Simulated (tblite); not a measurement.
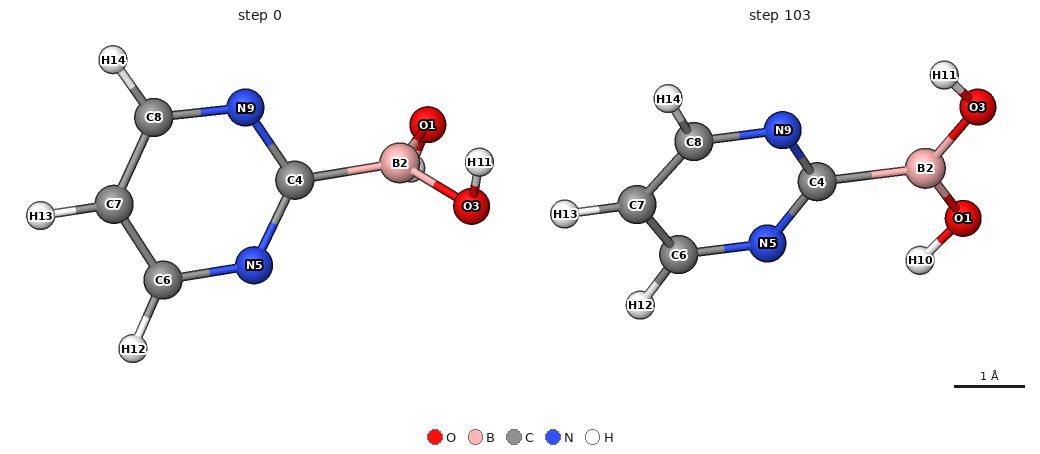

The structure of C$_{4}$H$_{5}$BN$_{2}$O$_{2}$ before (left) and after (right) a relaxation, at one scale.

A ball-and-stick model, seen at a tilt.

All numbers below come from GFN2-xTB geometry optimisation, gas phase in tblite. 

Describe what moved and what it gained.

The atom that moves furthest after the best rigid fit is H11 (1.51 Å). By element the largest moves are H 1.51 Å, O 1.46 Å, N 0.66 Å, C 0.66 Å, B 0.13 Å. Among the contacts that change: B2–O3 1.478 → 1.344 Å, B2–C4 1.565 → 1.607 Å, C8–N9 1.363 → 1.321 Å, O1–H10 0.992 → 0.959 Å. Bond angles that change, for instance: B2–O3–H11 104.5° → 113.3°, C6–C7–C8 123.2° → 115.8°, N5–C6–C7 116.3° → 122.2°. Among other motions, torsion angles change about B2–C4 by about 105°, B2–O3 by about 75°, O1–B2 by about 70°. The energy falls by 178.1 kJ/mol in 103 geometry steps. The run took 0.5 s on 1 thread of Arm Neoverse V2, on a shared host.
